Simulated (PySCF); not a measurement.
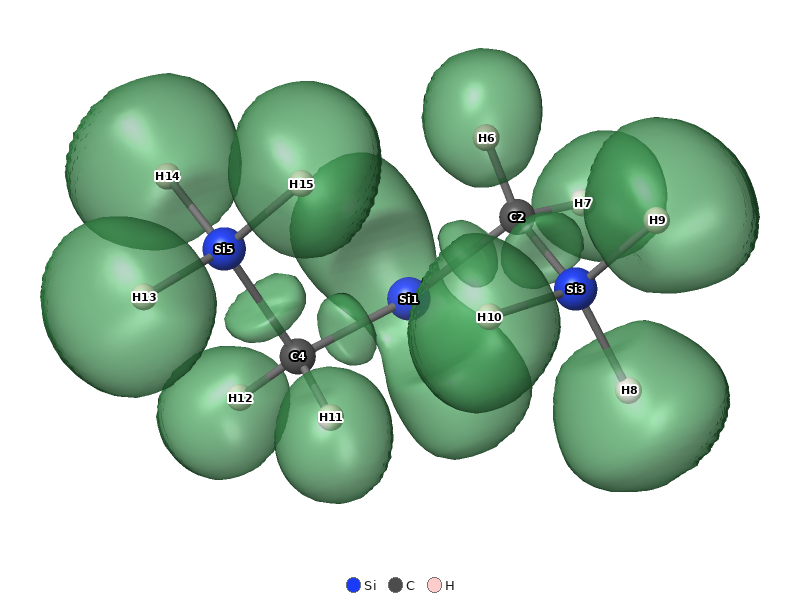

The picture shows: C$_{2}$H$_{10}$Si$_{3}$ (SMILES [SiH3]C[Si]C[SiH3]) (triplet). Isosurface of the ELF at 0.85 (green), seen at an oblique angle. Only the valence region is drawn (cores and ρ < 0.01 e/Å³ removed).

Geometry: PBE0-D3(BJ)/def2-SVP.

All numbers below come from PySCF, UKS B3LYP, IGLO-III on C Si, pcH-1 on H, non-relativistic, mean-field spin-orbit, GIAO.

Input file:

```
{"job": {"kind": "epr"}, "charge": 0, "multiplicity": 3}
Si    -1.033037    -0.185817     1.324262
C     -1.731607     0.341271    -0.358073
Si    -1.186078    -0.815156    -1.745553
C      0.828907    -0.528179     1.446165
Si     1.857669     0.963769     0.923280
H     -1.445696     1.382159    -0.589500
H     -2.832844     0.312482    -0.300667
H     -1.714250    -2.190088    -1.493614
H     -1.683794    -0.336190    -3.074022
H      0.306415    -0.887424    -1.810289
H      1.091617    -1.414318     0.842286
H      1.069637    -0.768363     2.495339
H      3.318581     0.632793     0.903964
H      1.628883     2.092331     1.875284
H      1.465410     1.413084    -0.448222
```

Run with:

```sh
OMP_NUM_THREADS=1 python cluster_run.py task.json out
```

Q: Identify the bonds, lone pairs and shells in this picture.

A: The ELF exceeds this value in four regions between bonded C–Si atoms (shared pairs), ten regions around hydrogen nuclei and one lobe on Si, pointing away from the bonds (non-bonding electrons). Profiles from the grid: C–Si (1.89 Å): the ELF peaks at about 0.95 between the atoms (a covalent bond). C–H (1.10 Å): the ELF climbs to about 1 towards the hydrogen, as it does in any bond to H: a covalent bond by its length.

Timing: the PySCF run behind this (15 atoms in its input) took 95 s on one thread of Arm Neoverse V2, with a peak memory of 0.98 GiB. The host was shared with other jobs, which can slow a run.
